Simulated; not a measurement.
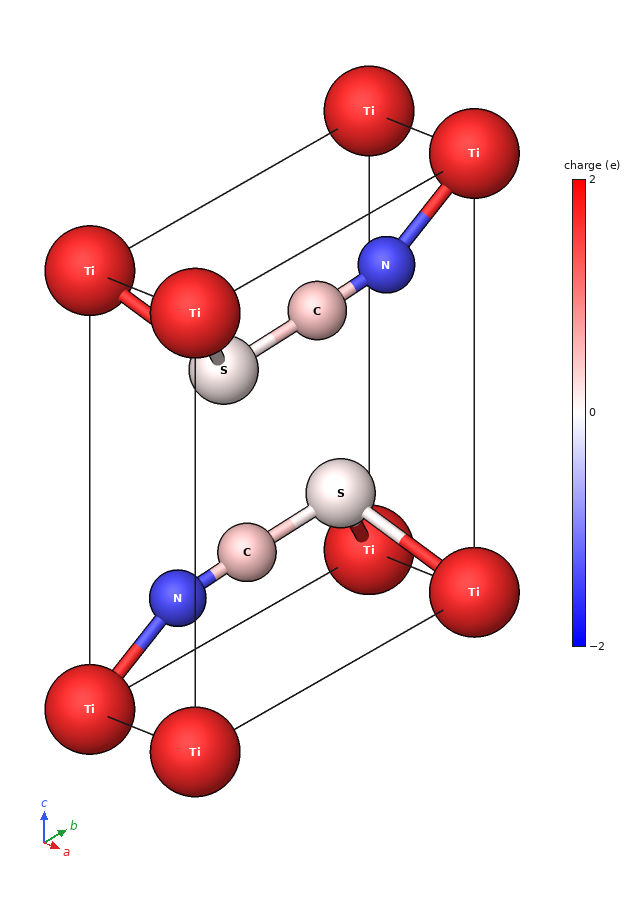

An orthographic ball-and-stick view of the structure, slightly off an axis. The simulation cell is outlined; an atom on or near a face, edge or corner is repeated at each equivalent position. The atoms of this TiC₂S₂N₂ cell are coloured by their Bader charge.

Results below were computed with an electronic-structure code, DFT, PAW plane waves, r2SCAN; the settings were wavefunction cutoff 500 eV, Brillouin-zone sampling on a 5×4×3 mesh, Fermi-Dirac smearing of 0.1 eV, collinear spins. The state is ferromagnetic.

**What charges do the elements carry?**

Most positive: Ti; most negative: N. Charges: about Ti +1.7 e; C +0.4 e; S +0.1 e; N -1.4 e.

Provenance: a generated cell, made by putting these elements into a known structure type (the compound may or may not exist in this form); not relaxed. It was run through an electronic-structure code as a DFT input.

At this level of theory the cell isn't at rest (force components up to 3.6 eV/Å), so its distances can differ from those at equilibrium, the more so the softer the solid, and its magnetic state may change on relaxation.

The run behind this (7 atoms in its input) took 3.1 min of wall time on one thread (processor not recorded). The program was a development build.
